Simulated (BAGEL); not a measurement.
**H2O2 (hydrogen peroxide) at PBE0/def2-TZVPP (density fitting with qzvpp-jkfit)**

What is the energy change on altering one bond length of H2O2 (hydrogen peroxide) at PBE0/def2-TZVPP (density fitting with qzvpp-jkfit)? 

The calculation is run with BAGEL 1.2.2.

2 further runs of the same task are left out: 2 set aside as unsound or not needed.

**1. Starting point**

H2O2 has 4 atoms, charge 0, and is taken as a singlet. SMILES: `OO`. The coordinates come from a PBE0-D4/def2-TZVP relaxation.

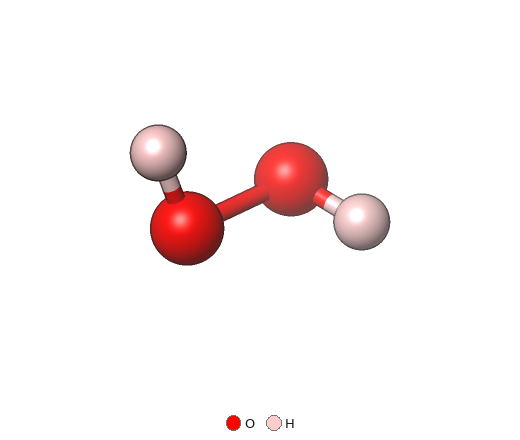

Viewed from a chosen angle; oxygen red, hydrogen pink.

**2. The energy at PBE0/def2-TZVPP (density fitting with qzvpp-jkfit)**

Input file input.json:

```json
{ "bagel" : [

{
  "title" : "molecule",
  "basis" : "tzvpp",
  "df_basis" : "qzvpp-jkfit",
  "angstrom" : true,
  "geometry" : [
    { "atom" : "O", "xyz" : [      -0.486800,      -0.581100,       0.030600 ] },
    { "atom" : "O", "xyz" : [       0.048300,       0.728400,       0.206900 ] },
    { "atom" : "H", "xyz" : [       0.186400,      -1.117000,       0.467400 ] },
    { "atom" : "H", "xyz" : [       0.252100,       0.969800,      -0.704900 ] }
  ]
},

{ "title" : "ks", "xc_func" : "pbe0", "charge" : 0 },

{ "title" : "print", "file" : "orbitals.molden", "orbitals" : true }

]}
```

On the command line:

```console
$ BAGEL_NUM_THREADS=1 BAGEL input.json > input.out
```

The program printed:

```text
* using 1 threads per process

  ===============================================================
  ===============================================================

  *** Geometry ***

  { "atom" : "O", "xyz" : [     -0.919919,     -1.098120,      0.057826 ] },
  { "atom" : "O", "xyz" : [      0.091274,      1.376477,      0.390984 ] },
  { "atom" : "H", "xyz" : [      0.352245,     -2.110824,      0.883258 ] },
  { "atom" : "H", "xyz" : [      0.476400,      1.832656,     -1.332068 ] },

  Number of auxiliary basis functions:      190

  Since a DF basis is specified, we compute 2- and 3-index integrals:
    o Being stored without compression. Storage requirement is 0.012 GB

  Number of basis functions:       90
  Number of electrons      :       18

    * METHOD: MOLECULE                             0.05

  *** Kohn-Sham DFT ***

    * Removing 5234 points whose weight is below 1.00e-10
    * Grid points: 54390

  === Nuclear Repulsion ===
    37.2831187737

       - DIIS with orbital gradients will be used.

  === KS iteration (pbe0 / tzvpp) ===
      0       -131.77521607          0.19978530           0.13
      1       -132.38479242          0.18532469           0.13
      2       -142.73634933          0.15845814           0.13
      3       -151.06549626          0.03891713           0.13
      4       -151.28349640          0.02883835           0.13
      5       -151.39635196          0.01703176           0.13
      6       -151.45156389          0.00523800           0.13
      7       -151.45800401          0.00055958           0.13
      8       -151.45804741          0.00005301           0.13
      9       -151.45804804          0.00001101           0.13
     10       -151.45804807          0.00000328           0.13
     11       -151.45804808          0.00000084           0.12
     12       -151.45804808          0.00000044           0.13
     13       -151.45804808          0.00000013           0.13
     14       -151.45804808          0.00000002           0.13
     15       -151.45804808          0.00000001           0.13
    * SCF iteration converged.

    * Permanent dipole moment:
           (   -0.598077,     0.200819,     0.323916) a.u.

    * METHOD: KS                                   2.22

    * METHOD: PRINT                                0.01

  ===============================================================
```

Wall time 2.5 s (1 thread of Arm Neoverse V2, shared host); peak memory 0.24 GiB.

**3. The distorted shape**

Input file input.json:

```json
{ "bagel": [

{
  "title": "molecule",
  "basis": "tzvpp",
  "df_basis": "qzvpp-jkfit",
  "angstrom": true,
  "geometry": [
    { "atom": "O", "xyz": [   -1.025388,   -0.152357,   -0.318858 ] },
    { "atom": "O", "xyz": [   -0.490288,    1.157143,   -0.142558 ] },
    { "atom": "H", "xyz": [    0.186400,   -1.117000,    0.467400 ] },
    { "atom": "H", "xyz": [   -0.286488,    1.398543,   -1.054358 ] }
  ]
},
{
  "title": "ks",
  "xc_func": "pbe0"
},
{
  "title": "print",
  "file": "orbitals.molden",
  "orbitals": true
}

]}
```

On the command line:

```console
$ BAGEL_NUM_THREADS=1 BAGEL input.json > input.out
```

The program printed:

```text
* using 1 threads per process

  ===============================================================
  ===============================================================

  *** Geometry ***

  { "atom" : "O", "xyz" : [     -1.937702,     -0.287913,     -0.602554 ] },
  { "atom" : "O", "xyz" : [     -0.926510,      2.186683,     -0.269396 ] },
  { "atom" : "H", "xyz" : [      0.352245,     -2.110824,      0.883258 ] },
  { "atom" : "H", "xyz" : [     -0.541384,      2.642863,     -1.992448 ] },

  Number of auxiliary basis functions:      190

  Since a DF basis is specified, we compute 2- and 3-index integrals:
    o Being stored without compression. Storage requirement is 0.012 GB

  Number of basis functions:       90
  Number of electrons      :       18

    * METHOD: MOLECULE                             0.05

  *** Kohn-Sham DFT ***

    * Removing 4477 points whose weight is below 1.00e-10
    * Grid points: 55147

  === Nuclear Repulsion ===
    34.7526964789

       - DIIS with orbital gradients will be used.

  === KS iteration (pbe0 / tzvpp) ===
      0       -130.77708763          0.19029310           0.13
      1       -128.24861009          0.18334837           0.13
      2       -140.30412875          0.16168101           0.13
      3       -150.43337250          0.04479087           0.13
      4       -150.02692974          0.06490037           0.13
      5       -151.29888616          0.00713095           0.13
      6       -151.29658892          0.00864789           0.13
      7       -151.32089621          0.00263901           0.13
      8       -151.32194642          0.00159780           0.13
      9       -151.32276226          0.00011353           0.13
     10       -151.32276619          0.00003323           0.13
     11       -151.32276643          0.00000899           0.13
     12       -151.32276645          0.00000145           0.14
     13       -151.32276645          0.00000064           0.13
     14       -151.32276645          0.00000017           0.13
     15       -151.32276645          0.00000004           0.13
     16       -151.32276645          0.00000001           0.13
     17       -151.32276645          0.00000000           0.13
    * SCF iteration converged.

    * Permanent dipole moment:
           (   -0.616800,     0.038967,     0.330161) a.u.

    * METHOD: KS                                   2.55

    * METHOD: PRINT                                0.01

  ===============================================================
```

Wall time 2.8 s (1 thread of Arm Neoverse V2, shared host); peak memory 0.24 GiB.

**4. What came out**

Level: PBE0/def2-TZVPP (density fitting with qzvpp-jkfit).

```
                                                         quantity          value
                                        first shape: total energy  -151.45805 Eh
                                       first shape: dipole moment         1.80 D
                                         first shape: HOMO energy       -8.13 eV
                                         first shape: LUMO energy        0.72 eV
                                       first shape: HOMO–LUMO gap        8.85 eV
                                    distorted shape: total energy  -151.32277 Eh
                                   distorted shape: dipole moment         1.78 D
                                     distorted shape: HOMO energy       -7.90 eV
                                     distorted shape: LUMO energy       -3.56 eV
                                   distorted shape: HOMO–LUMO gap        4.34 eV
energy change with the O1–H3 bond stretched from 0.965 to 1.737 Å       3.681 eV
```

What this shows: With the O1–H3 bond stretched from 0.965 to 1.737 Å the energy rises by 3.68 eV (85 kcal/mol). A restricted reference can't describe the breaking bond well at this length.
